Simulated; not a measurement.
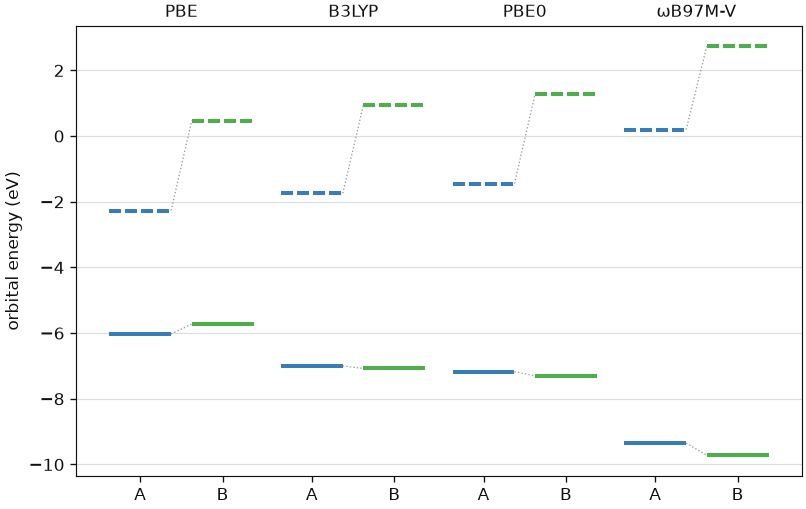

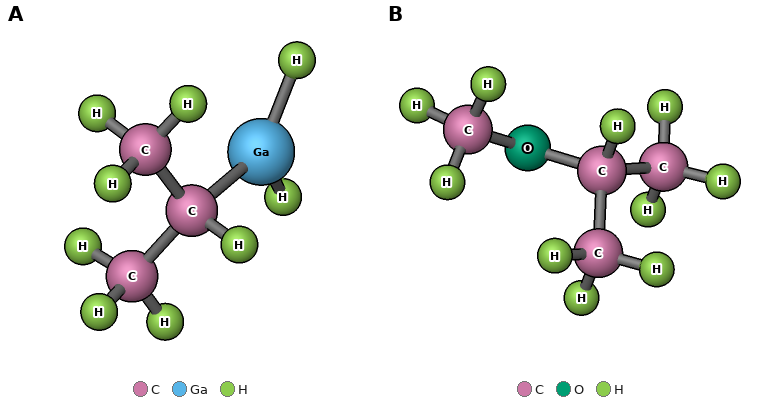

One change: A, C₃H₉Ga (SMILES C[CH](C)[GaH2]), becomes B, C₄H₁₀O (SMILES COC(C)C). GaH₂ on C is replaced by CH₃O (bound through O). HOMO (solid) and LUMO (dashed) computed in def2-TZVPP at PBE0-D4/def2-TZVP geometries, both minima by their frequencies, gas phase. Empty levels above zero depend strongly on the basis.

**What does the change do to HOMO and LUMO?**

PBE: the HOMO rises by 0.30 eV, the LUMO rises by 2.74 eV, and the separation goes from 3.76 to 6.20 eV. B3LYP: the HOMO falls by 0.08 eV, the LUMO rises by 2.68 eV, and the separation goes from 5.26 to 8.02 eV. PBE0: the HOMO falls by 0.13 eV, the LUMO rises by 2.73 eV, and the separation goes from 5.73 to 8.58 eV. ωB97M-V: the HOMO falls by 0.37 eV, the LUMO rises by 2.54 eV, and the separation goes from 9.55 to 12.45 eV.

**Do the functionals agree on the effect?**

Not on every direction; the HOMO shift lies between −0.37 and 0.30 eV and the LUMO shift between 2.54 and 2.74 eV, while the separations themselves differ by up to 6.3 eV between functionals.

Caveats: one conformer of each flexible molecule.
